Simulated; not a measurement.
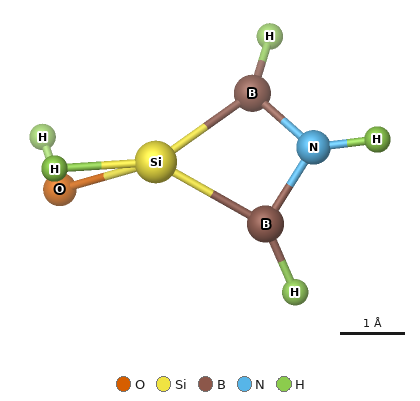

The starting structure (ball-and-stick view, seen at a tilt). Bond lengths as drawn: B–H 1.21 to 1.22 Å, B–N 1.44 Å, B–Si 2.01 Å, H–N 1.03 Å, H–O 0.98 Å, H–Si 1.62 Å and O–Si 1.95 Å.

Molecular dynamics, with input and output: B₂SiNH₅O (part 1 of 3)

System: B₂SiNH₅O.
Method: RKS PBE-D4/def2-SVP.

It belongs to a series of runs on one base structure; here: dynamics from the highest image of the converged band.

Input:
```yaml
crystal:
  periodic: [false, false, false]
  atoms:
    - { symbol: O, position_ang: [0.088893, 0.625123, 2.396531] }
    - { symbol: Si, position_ang: [0.76354, 0.284902, 0.598805] }
    - { symbol: B, position_ang: [0.159581, -1.343808, -0.414172] }
    - { symbol: "N", position_ang: [0.018182, -0.593183, -1.635963] }
    - { symbol: B, position_ang: [-0.395438, 0.637466, -1.008001] }
    - { symbol: H, position_ang: [-0.319918, 1.518474, 2.386184] }
    - { symbol: H, position_ang: [1.348177, 0.882797, 1.983411] }
    - { symbol: H, position_ang: [-0.165452, -2.505405, -0.274617] }
    - { symbol: H, position_ang: [-0.151194, -0.929295, -2.590448] }
    - { symbol: H, position_ang: [-1.263268, 1.371629, -1.438929] }
basis:
  gaussian: { orbitals: def2-SVP }
hamiltonian:
  xc: pbe
  dispersion: d4
md:
  timestep: 0.5
  n_steps: 200
  ensemble: nve
  temperature: 100.0
  initial_velocities: maxwell_boltzmann
  seed: 11927
```

Hardware: 2 threads of AMD EPYC (Zen 4), 16 GiB of memory available, shared host.

Launched with:
```bash
dft run input.yaml --threads 2 --pin off --max-ram 3072MiB --backend cpu --events-out ev --progress --plain --runs-dir out
```

Output:
```
Engine: dft, x86_64-unknown-linux-gnu
Functional definition: PBE
  parameter kappa = 0.804
  parameter beta = 0.06672455060314922
  exchange = pbe_x(kappa = kappa, mu = beta*pi^2/3)
  correlation = pbe_c(beta = beta)
1109 factors; their error is unknown
mean field evaluation 1: about -12819.7915 eV, gradient 7.1e1 eV
mean field evaluation 2: about -12771.1515 eV, gradient 1.6e2 eV
mean field evaluation 4: about -12828.1245 eV, gradient 3.0e1 eV
mean field evaluation 8: about -12830.7953 eV, gradient 1.5e-1 eV
mean field evaluation 16: about -12830.7338 eV, gradient 2.0e-3 eV
mean field -12830.73375757 eV, -471.5207686071 hartree, gradient 2.9e-5 eV, S^2 0.000000; 0 other end points of the search recorded, 0 dependent functions left out
the calculation of the forces begins
reference -12830.73379598 eV, -471.5207700184 hartree; 22, 22 occupied and 77, 77 virtual orbitals, 1109 factors
md step     0: t =     0.00 fs  T =   100.0 K  F+E_penalty+E_count = -12830.93318998 eV  E_kin = 0.103408 eV  conserved = -12830.82978199 eV  (30 SCF iters)
these checks for a lower state are left out or cut short: starts, cluster_reference, orbital_swaps, neighbouring_geometries, increment
1109 factors; their error is unknown
mean field -12830.73068417 eV, -471.5206556618 hartree, gradient 1.5e-5 eV, S^2 0.000000; 0 other end points of the search recorded, 0 dependent functions left out
the calculation of the forces begins
reference -12830.73072251 eV, -471.5206570705 hartree; 22, 22 occupied and 77, 77 virtual orbitals, 1109 factors
md step     1: t =     0.50 fs  T =    97.0 K  F+E_penalty+E_count = -12830.93008885 eV  E_kin = 0.100356 eV  conserved = -12830.82973301 eV  (34 SCF iters)
[... from here on the SCF iterations and repeated set-up lines of each step are left out, up to the last step ...]
md step     2: t =     1.00 fs  T =    89.5 K  F+E_penalty+E_count = -12830.92212036 eV  E_kin = 0.092559 eV  conserved = -12830.82956171 eV  (33 SCF iters)
md step     3: t =     1.50 fs  T =    79.9 K  F+E_penalty+E_count = -12830.91200118 eV  E_kin = 0.082659 eV  conserved = -12830.82934255 eV  (34 SCF iters)
md step     4: t =     2.00 fs  T =    71.5 K  F+E_penalty+E_count = -12830.90313864 eV  E_kin = 0.073950 eV  conserved = -12830.82918841 eV  (34 SCF iters)
md step     5: t =     2.50 fs  T =    66.5 K  F+E_penalty+E_count = -12830.89791872 eV  E_kin = 0.068740 eV  conserved = -12830.82917908 eV  (34 SCF iters)
md step     6: t =     3.00 fs  T =    65.0 K  F+E_penalty+E_count = -12830.89651190 eV  E_kin = 0.067208 eV  conserved = -12830.82930373 eV  (34 SCF iters)
md step     7: t =     3.50 fs  T =    65.3 K  F+E_penalty+E_count = -12830.89702737 eV  E_kin = 0.067555 eV  conserved = -12830.82947259 eV  (35 SCF iters)
md step     8: t =     4.00 fs  T =    65.1 K  F+E_penalty+E_count = -12830.89685182 eV  E_kin = 0.067267 eV  conserved = -12830.82958472 eV  (34 SCF iters)
md step     9: t =     4.50 fs  T =    62.5 K  F+E_penalty+E_count = -12830.89418985 eV  E_kin = 0.064601 eV  conserved = -12830.82958851 eV  (34 SCF iters)
md step    10: t =     5.00 fs  T =    57.4 K  F+E_penalty+E_count = -12830.88889304 eV  E_kin = 0.059398 eV  conserved = -12830.82949517 eV  (34 SCF iters)
md step    11: t =     5.50 fs  T =    51.2 K  F+E_penalty+E_count = -12830.88233895 eV  E_kin = 0.052985 eV  conserved = -12830.82935400 eV  (34 SCF iters)
md step    12: t =     6.00 fs  T =    45.9 K  F+E_penalty+E_count = -12830.87669001 eV  E_kin = 0.047468 eV  conserved = -12830.82922241 eV  (35 SCF iters)
md step    13: t =     6.50 fs  T =    43.4 K  F+E_penalty+E_count = -12830.87399477 eV  E_kin = 0.044849 eV  conserved = -12830.82914529 eV  (35 SCF iters)
md step    14: t =     7.00 fs  T =    44.8 K  F+E_penalty+E_count = -12830.87546038 eV  E_kin = 0.046313 eV  conserved = -12830.82914735 eV  (34 SCF iters)
md step    15: t =     7.50 fs  T =    50.1 K  F+E_penalty+E_count = -12830.88104950 eV  E_kin = 0.051820 eV  conserved = -12830.82922965 eV  (34 SCF iters)
md step    16: t =     8.00 fs  T =    58.1 K  F+E_penalty+E_count = -12830.88946594 eV  E_kin = 0.060098 eV  conserved = -12830.82936814 eV  (34 SCF iters)
md step    17: t =     8.50 fs  T =    66.8 K  F+E_penalty+E_count = -12830.89855301 eV  E_kin = 0.069038 eV  conserved = -12830.82951457 eV  (33 SCF iters)
md step    18: t =     9.00 fs  T =    73.9 K  F+E_penalty+E_count = -12830.90607411 eV  E_kin = 0.076469 eV  conserved = -12830.82960487 eV  (34 SCF iters)
md step    19: t =     9.50 fs  T =    78.5 K  F+E_penalty+E_count = -12830.91071647 eV  E_kin = 0.081134 eV  conserved = -12830.82958217 eV  (34 SCF iters)
md step    20: t =    10.00 fs  T =    80.8 K  F+E_penalty+E_count = -12830.91295041 eV  E_kin = 0.083520 eV  conserved = -12830.82943030 eV  (34 SCF iters)
md step    21: t =    10.50 fs  T =    83.2 K  F+E_penalty+E_count = -12830.91522917 eV  E_kin = 0.086029 eV  conserved = -12830.82920061 eV  (34 SCF iters)
md step    22: t =    11.00 fs  T =    89.1 K  F+E_penalty+E_count = -12830.92116136 eV  E_kin = 0.092162 eV  conserved = -12830.82899930 eV  (34 SCF iters)
md step    23: t =    11.50 fs  T =   101.5 K  F+E_penalty+E_count = -12830.93388697 eV  E_kin = 0.104962 eV  conserved = -12830.82892514 eV  (34 SCF iters)
md step    24: t =    12.00 fs  T =   121.5 K  F+E_penalty+E_count = -12830.95459588 eV  E_kin = 0.125597 eV  conserved = -12830.82899893 eV  (34 SCF iters)
md step    25: t =    12.50 fs  T =   148.0 K  F+E_penalty+E_count = -12830.98221681 eV  E_kin = 0.153068 eV  conserved = -12830.82914921 eV  (34 SCF iters)
md step    26: t =    13.00 fs  T =   179.1 K  F+E_penalty+E_count = -12831.01448320 eV  E_kin = 0.185215 eV  conserved = -12830.82926785 eV  (34 SCF iters)
md step    27: t =    13.50 fs  T =   213.0 K  F+E_penalty+E_count = -12831.04957314 eV  E_kin = 0.220292 eV  conserved = -12830.82928125 eV  (34 SCF iters)
md step    28: t =    14.00 fs  T =   249.6 K  F+E_penalty+E_count = -12831.08727015 eV  E_kin = 0.258090 eV  conserved = -12830.82918029 eV  (34 SCF iters, 3 dispersion substeps)
md step    29: t =    14.50 fs  T =   290.3 K  F+E_penalty+E_count = -12831.12915485 eV  E_kin = 0.300149 eV  conserved = -12830.82900536 eV  (34 SCF iters, 3 dispersion substeps)
md step    30: t =    15.00 fs  T =   337.7 K  F+E_penalty+E_count = -12831.17801327 eV  E_kin = 0.349199 eV  conserved = -12830.82881464 eV  (33 SCF iters, 3 dispersion substeps)
md step    31: t =    15.50 fs  T =   394.8 K  F+E_penalty+E_count = -12831.23693068 eV  E_kin = 0.408270 eV  conserved = -12830.82866061 eV  (34 SCF iters, 3 dispersion substeps)
md step    32: t =    16.00 fs  T =   464.1 K  F+E_penalty+E_count = -12831.30845322 eV  E_kin = 0.479875 eV  conserved = -12830.82857829 eV  (34 SCF iters, 3 dispersion substeps)
md step    33: t =    16.50 fs  T =   546.8 K  F+E_penalty+E_count = -12831.39401544 eV  E_kin = 0.565432 eV  conserved = -12830.82858344 eV  (34 SCF iters, 3 dispersion substeps)
md step    34: t =    17.00 fs  T =   643.1 K  F+E_penalty+E_count = -12831.49369724 eV  E_kin = 0.665026 eV  conserved = -12830.82867157 eV  (34 SCF iters, 3 dispersion substeps)
md step    35: t =    17.50 fs  T =   751.9 K  F+E_penalty+E_count = -12831.60632788 eV  E_kin = 0.777509 eV  conserved = -12830.82881847 eV  (31 SCF iters, 3 dispersion substeps)
md step    36: t =    18.00 fs  T =   871.2 K  F+E_penalty+E_count = -12831.72991735 eV  E_kin = 0.900930 eV  conserved = -12830.82898778 eV  (31 SCF iters, 3 dispersion substeps)
md step    37: t =    18.50 fs  T =   999.1 K  F+E_penalty+E_count = -12831.86229807 eV  E_kin = 1.033152 eV  conserved = -12830.82914646 eV  (31 SCF iters, 3 dispersion substeps)
md step    38: t =    19.00 fs  T =  1133.8 K  F+E_penalty+E_count = -12832.00170254 eV  E_kin = 1.172416 eV  conserved = -12830.82928686 eV  (31 SCF iters, 3 dispersion substeps)
md step    39: t =    19.50 fs  T =  1274.0 K  F+E_penalty+E_count = -12832.14688182 eV  E_kin = 1.317432 eV  conserved = -12830.82945024 eV  (32 SCF iters, 3 dispersion substeps)
md step    40: t =    20.00 fs  T =  1418.4 K  F+E_penalty+E_count = -12832.29643902 eV  E_kin = 1.466725 eV  conserved = -12830.82971402 eV  (31 SCF iters, 3 dispersion substeps)
md step    41: t =    20.50 fs  T =  1564.1 K  F+E_penalty+E_count = -12832.44754711 eV  E_kin = 1.617401 eV  conserved = -12830.83014616 eV  (31 SCF iters, 3 dispersion substeps)
md step    42: t =    21.00 fs  T =  1706.0 K  F+E_penalty+E_count = -12832.59484751 eV  E_kin = 1.764115 eV  conserved = -12830.83073237 eV  (31 SCF iters, 3 dispersion substeps)
md step    43: t =    21.50 fs  T =  1836.6 K  F+E_penalty+E_count = -12832.73059609 eV  E_kin = 1.899241 eV  conserved = -12830.83135554 eV  (31 SCF iters, 3 dispersion substeps)
md step    44: t =    22.00 fs  T =  1948.1 K  F+E_penalty+E_count = -12832.84637173 eV  E_kin = 2.014516 eV  conserved = -12830.83185579 eV  (31 SCF iters, 3 dispersion substeps)
md step    45: t =    22.50 fs  T =  2034.0 K  F+E_penalty+E_count = -12832.93546736 eV  E_kin = 2.103348 eV  conserved = -12830.83211968 eV  (31 SCF iters, 5 dispersion substeps)
md step    46: t =    23.00 fs  T =  2091.2 K  F+E_penalty+E_count = -12832.99462571 eV  E_kin = 2.162499 eV  conserved = -12830.83212707 eV  (31 SCF iters, 5 dispersion substeps)
md step    47: t =    23.50 fs  T =  2120.2 K  F+E_penalty+E_count = -12833.02439004 eV  E_kin = 2.192452 eV  conserved = -12830.83193783 eV  (32 SCF iters, 5 dispersion substeps)
md step    48: t =    24.00 fs  T =  2124.2 K  F+E_penalty+E_count = -12833.02824882 eV  E_kin = 2.196602 eV  conserved = -12830.83164655 eV  (32 SCF iters, 5 dispersion substeps)
md step    49: t =    24.50 fs  T =  2108.0 K  F+E_penalty+E_count = -12833.01121064 eV  E_kin = 2.179865 eV  conserved = -12830.83134556 eV  (32 SCF iters, 5 dispersion substeps)
md step    50: t =    25.00 fs  T =  2076.5 K  F+E_penalty+E_count = -12832.97833681 eV  E_kin = 2.147234 eV  conserved = -12830.83110232 eV  (31 SCF iters, 5 dispersion substeps)
md step    51: t =    25.50 fs  T =  2033.3 K  F+E_penalty+E_count = -12832.93350813 eV  E_kin = 2.102559 eV  conserved = -12830.83094962 eV  (31 SCF iters, 5 dispersion substeps)
md step    52: t =    26.00 fs  T =  1980.3 K  F+E_penalty+E_count = -12832.87870957 eV  E_kin = 2.047828 eV  conserved = -12830.83088200 eV  (31 SCF iters, 5 dispersion substeps)
md step    53: t =    26.50 fs  T =  1918.0 K  F+E_penalty+E_count = -12832.81422588 eV  E_kin = 1.983364 eV  conserved = -12830.83086191 eV  (31 SCF iters, 5 dispersion substeps)
md step    54: t =    27.00 fs  T =  1845.9 K  F+E_penalty+E_count = -12832.73963768 eV  E_kin = 1.908812 eV  conserved = -12830.83082608 eV  (32 SCF iters, 5 dispersion substeps)
md step    55: t =    27.50 fs  T =  1764.3 K  F+E_penalty+E_count = -12832.65511351 eV  E_kin = 1.824407 eV  conserved = -12830.83070609 eV  (31 SCF iters, 5 dispersion substeps)
md step    56: t =    28.00 fs  T =  1674.9 K  F+E_penalty+E_count = -12832.56248990 eV  E_kin = 1.732019 eV  conserved = -12830.83047051 eV  (31 SCF iters, 5 dispersion substeps)
md step    57: t =    28.50 fs  T =  1581.5 K  F+E_penalty+E_count = -12832.46554635 eV  E_kin = 1.635386 eV  conserved = -12830.83016043 eV  (31 SCF iters, 5 dispersion substeps)
md step    58: t =    29.00 fs  T =  1488.6 K  F+E_penalty+E_count = -12832.36917045 eV  E_kin = 1.539283 eV  conserved = -12830.82988732 eV  (32 SCF iters, 5 dispersion substeps)
md step    59: t =    29.50 fs  T =  1400.1 K  F+E_penalty+E_count = -12832.27760662 eV  E_kin = 1.447841 eV  conserved = -12830.82976612 eV  (32 SCF iters, 5 dispersion substeps)
md step    60: t =    30.00 fs  T =  1318.0 K  F+E_penalty+E_count = -12832.19275007 eV  E_kin = 1.362926 eV  conserved = -12830.82982409 eV  (32 SCF iters, 5 dispersion substeps)
md step    61: t =    30.50 fs  T =  1241.5 K  F+E_penalty+E_count = -12832.11376080 eV  E_kin = 1.283787 eV  conserved = -12830.82997409 eV  (32 SCF iters, 5 dispersion substeps)
md step    62: t =    31.00 fs  T =  1168.5 K  F+E_penalty+E_count = -12832.03836187 eV  E_kin = 1.208279 eV  conserved = -12830.83008302 eV  (32 SCF iters, 5 dispersion substeps)
md step    63: t =    31.50 fs  T =  1097.4 K  F+E_penalty+E_count = -12831.96483321 eV  E_kin = 1.134767 eV  conserved = -12830.83006601 eV  (32 SCF iters, 5 dispersion substeps)
md step    64: t =    32.00 fs  T =  1028.3 K  F+E_penalty+E_count = -12831.89331967 eV  E_kin = 1.063395 eV  conserved = -12830.82992477 eV  (30 SCF iters, 5 dispersion substeps)
md step    65: t =    32.50 fs  T =   963.3 K  F+E_penalty+E_count = -12831.82583015 eV  E_kin = 0.996107 eV  conserved = -12830.82972318 eV  (31 SCF iters, 3 dispersion substeps)
md step    66: t =    33.00 fs  T =   904.9 K  F+E_penalty+E_count = -12831.76525862 eV  E_kin = 0.935716 eV  conserved = -12830.82954215 eV  (30 SCF iters, 3 dispersion substeps)
md step    67: t =    33.50 fs  T =   855.6 K  F+E_penalty+E_count = -12831.71422402 eV  E_kin = 0.884780 eV  conserved = -12830.82944412 eV  (31 SCF iters, 3 dispersion substeps)
md step    68: t =    34.00 fs  T =   817.1 K  F+E_penalty+E_count = -12831.67439933 eV  E_kin = 0.844934 eV  conserved = -12830.82946533 eV  (31 SCF iters, 3 dispersion substeps)
md step    69: t =    34.50 fs  T =   789.6 K  F+E_penalty+E_count = -12831.64612077 eV  E_kin = 0.816497 eV  conserved = -12830.82962335 eV  (31 SCF iters, 3 dispersion substeps)
md step    70: t =    35.00 fs  T =   771.7 K  F+E_penalty+E_count = -12831.62795383 eV  E_kin = 0.798042 eV  conserved = -12830.82991165 eV  (30 SCF iters, 3 dispersion substeps)
md step    71: t =    35.50 fs  T =   760.3 K  F+E_penalty+E_count = -12831.61655048 eV  E_kin = 0.786240 eV  conserved = -12830.83031074 eV  (30 SCF iters, 3 dispersion substeps)
md step    72: t =    36.00 fs  T =   750.2 K  F+E_penalty+E_count = -12831.60649568 eV  E_kin = 0.775727 eV  conserved = -12830.83076871 eV  (31 SCF iters, 3 dispersion substeps)
md step    73: t =    36.50 fs  T =   735.0 K  F+E_penalty+E_count = -12831.59126877 eV  E_kin = 0.760065 eV  conserved = -12830.83120358 eV  (31 SCF iters, 3 dispersion substeps)
md step    74: t =    37.00 fs  T =   709.4 K  F+E_penalty+E_count = -12831.56511796 eV  E_kin = 0.733571 eV  conserved = -12830.83154658 eV  (31 SCF iters, 3 dispersion substeps)
md step    75: t =    37.50 fs  T =   669.8 K  F+E_penalty+E_count = -12831.52439848 eV  E_kin = 0.692658 eV  conserved = -12830.83174056 eV  (32 SCF iters, 3 dispersion substeps)
md step    76: t =    38.00 fs  T =   615.8 K  F+E_penalty+E_count = -12831.46845025 eV  E_kin = 0.636760 eV  conserved = -12830.83169013 eV  (32 SCF iters, 3 dispersion substeps)
md step    77: t =    38.50 fs  T =   551.0 K  F+E_penalty+E_count = -12831.40095825 eV  E_kin = 0.569749 eV  conserved = -12830.83120894 eV  (31 SCF iters, 3 dispersion substeps)
md step    78: t =    39.00 fs  T =   485.8 K  F+E_penalty+E_count = -12831.33242976 eV  E_kin = 0.502320 eV  conserved = -12830.83011008 eV  (32 SCF iters, 3 dispersion substeps)
md step    79: t =    39.50 fs  T =   438.9 K  F+E_penalty+E_count = -12831.28232543 eV  E_kin = 0.453839 eV  conserved = -12830.82848661 eV  (31 SCF iters, 3 dispersion substeps)
md step    80: t =    40.00 fs  T =   435.2 K  F+E_penalty+E_count = -12831.27694143 eV  E_kin = 0.450012 eV  conserved = -12830.82692938 eV  (31 SCF iters, 3 dispersion substeps)
md step    81: t =    40.50 fs  T =   497.0 K  F+E_penalty+E_count = -12831.34030251 eV  E_kin = 0.513982 eV  conserved = -12830.82632006 eV  (31 SCF iters, 3 dispersion substeps)
md step    82: t =    41.00 fs  T =   632.6 K  F+E_penalty+E_count = -12831.48138971 eV  E_kin = 0.654196 eV  conserved = -12830.82719359 eV  (31 SCF iters, 3 dispersion substeps)
md step    83: t =    41.50 fs  T =   829.1 K  F+E_penalty+E_count = -12831.68666461 eV  E_kin = 0.857402 eV  conserved = -12830.82926287 eV  (31 SCF iters, 3 dispersion substeps)
md step    84: t =    42.00 fs  T =  1056.7 K  F+E_penalty+E_count = -12831.92432959 eV  E_kin = 1.092697 eV  conserved = -12830.83163237 eV  (30 SCF iters, 3 dispersion substeps)
md step    85: t =    42.50 fs  T =  1280.2 K  F+E_penalty+E_count = -12832.15730204 eV  E_kin = 1.323846 eV  conserved = -12830.83345563 eV  (31 SCF iters, 3 dispersion substeps)
md step    86: t =    43.00 fs  T =  1471.3 K  F+E_penalty+E_count = -12832.35576452 eV  E_kin = 1.521390 eV  conserved = -12830.83437425 eV  (31 SCF iters, 3 dispersion substeps)
md step    87: t =    43.50 fs  T =  1613.4 K  F+E_penalty+E_count = -12832.50292193 eV  E_kin = 1.668433 eV  conserved = -12830.83448849 eV  (30 SCF iters, 3 dispersion substeps)
md step    88: t =    44.00 fs  T =  1702.0 K  F+E_penalty+E_count = -12832.59409075 eV  E_kin = 1.760001 eV  conserved = -12830.83409016 eV  (31 SCF iters, 3 dispersion substeps)
md step    89: t =    44.50 fs  T =  1740.0 K  F+E_penalty+E_count = -12832.63277822 eV  E_kin = 1.799338 eV  conserved = -12830.83344005 eV  (31 SCF iters, 3 dispersion substeps)
```

The PBE-D4/def2-SVP dynamics run behind this (10 atoms in its input) took 3.2 min on 2 threads of AMD EPYC 9R14 (Zen 4). The machine was shared, and the program was a development build.
